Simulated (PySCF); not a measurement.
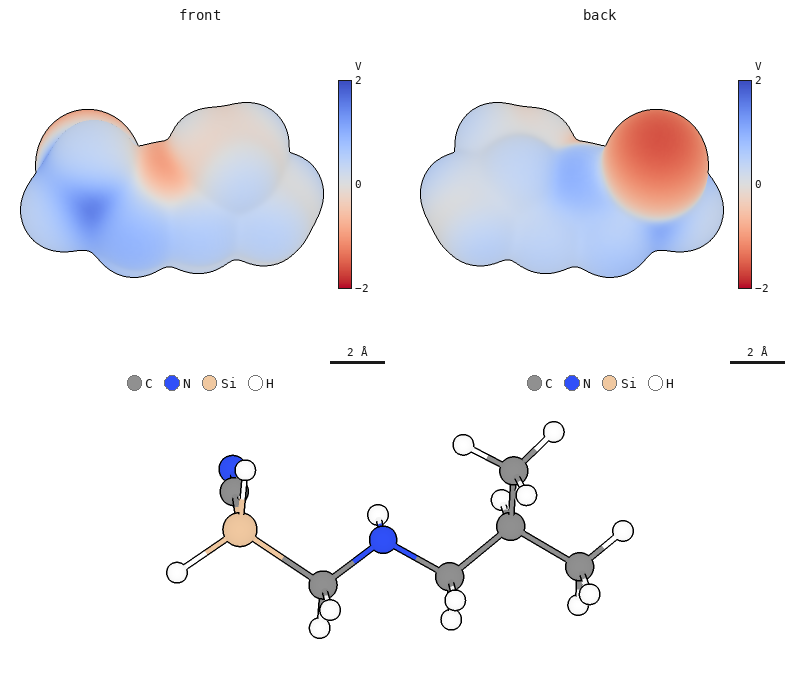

Figure. C6H14N2Si (SMILES CC(C)CNC[SiH2]C#N). The molecular electrostatic potential painted on the density surface at 0.001 e/bohr³, seen from the front and from behind; red is negative and blue positive. The bare structure is drawn below in the same view.

Geometry: GFN2-xTB.

Method: PBE0/pcSseg-1, SCF density, gas phase, non-relativistic (PySCF 2.14.0).

```tsv
atom	x (Å)	y (Å)	z (Å)
C	-1.9082	1.3716	0.2602
C	-1.6309	-0.0764	0.6529
C	-2.9129	-0.9034	0.6167
C	-0.5794	-0.6850	-0.2775
N	0.6804	0.0283	-0.1732
C	1.7229	-0.5105	-1.0279
Si	3.2910	0.5551	-0.8470
C	3.8033	0.3551	0.9414
N	4.0837	0.2153	2.0437
H	-2.3678	1.4113	-0.7249
H	-0.9783	1.9323	0.2293
H	-2.5806	1.8403	0.9749
H	-1.2320	-0.0922	1.6742
H	-3.6581	-0.4739	1.2818
H	-3.3223	-0.9228	-0.3911
H	-2.7227	-1.9277	0.9300
H	-0.9193	-0.6017	-1.3157
H	-0.4630	-1.7610	-0.0491
H	0.9894	0.0131	0.7955
H	1.3591	-0.4619	-2.0592
H	1.9304	-1.5767	-0.8237
H	3.0146	1.9764	-1.0416
H	4.3962	0.0395	-1.6596
```

> Which sites attract a positive test charge, and which a negative one?

A positive charge is drawn to the negative regions and a negative charge to the positive ones. The most negative region (about −1.6 V, or −37 kcal/mol for a unit charge) lies over N9, the most positive (about +1.4 V, or +32 kcal/mol for a unit charge) over Si7. N9 is a likely acceptor of a hydrogen bond.

> How polar is the molecule by this calculation?

Its dipole moment is 3.55 D.

The PBE0/pcSseg-1 NMR shielding run behind this (23 atoms in its input) took 65 s of wall time on one thread of Arm Neoverse V1, with a peak memory of 1.1 GiB. The host was shared with other jobs.
